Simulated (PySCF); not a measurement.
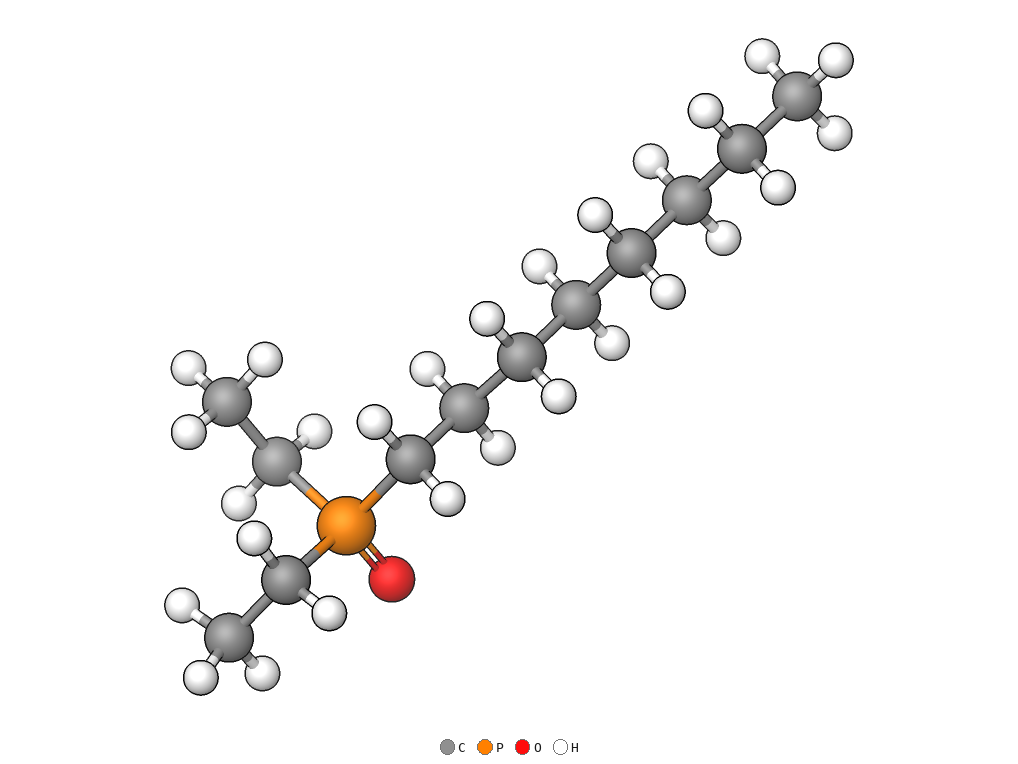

The computed structure is the end point of a GFN2-xTB optimisation. No frequency run is at hand to confirm it as a minimum. Properties computed with KT3/pcSseg-1, gas phase (PySCF 2.14.0).

What does the calculation give?

The species is C₁₂H₂₇OP (`CCCCCCCCP(=O)(CC)CC`).
- dipole moment: 3.65 D
- HOMO energy (Kohn–Sham orbital): −5.89 eV
- LUMO energy (Kohn–Sham orbital): 0.01 eV
- HOMO–LUMO gap: 5.90 eV

The geometry is semi-empirical. Around P such bond lengths and angles can be off by a tenth of an ångström or more and by several degrees, and values that hang on the shape move with them.

Cost: the KT3/pcSseg-1 NMR shielding run behind this (41 atoms in its input) took 34 s (wall time) on one thread of Arm Neoverse V1, with a peak memory of 0.57 GiB. The host was shared with other jobs, which can slow a run.
